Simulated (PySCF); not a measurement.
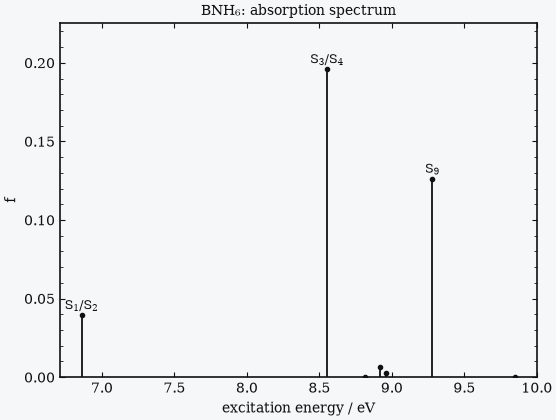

Computed absorption of BNH₆, SMILES [BH3-][NH3+]. Vertical TDDFT excitations, ωB97X-D/def2-SVPD in PySCF 2.14.0, at a PBE0-D3(BJ)/def2-SVP geometry (no frequency check), gas phase. The lowest 10 singlet states are shown. States within 0.01 eV of each other are merged, with their strengths summed. The highest state may be half of a pair whose partner wasn't computed.

Q: Which of the computed transitions is the brightest, and what character does the calculation give it?

A: S3/S4 at 8.55 eV (145 nm), f = 0.196, mainly HOMO/HOMO−1 → LUMO+1.

Q: Does any vertical transition fall in the visible?

A: No singlet lies below 3.1 eV (beyond 400 nm), so at this level no vertical transition falls in the visible.

Note: states above the negative HOMO energy depend on the basis; core orbitals are frozen in the response.

The TDDFT wB97X-D/def2-SVPD run behind this (8 atoms in its input) took 6.4 s (wall time) on one thread of Arm Neoverse V2, with a peak memory of 0.39 GiB. The host was shared with other jobs, which can slow a run.
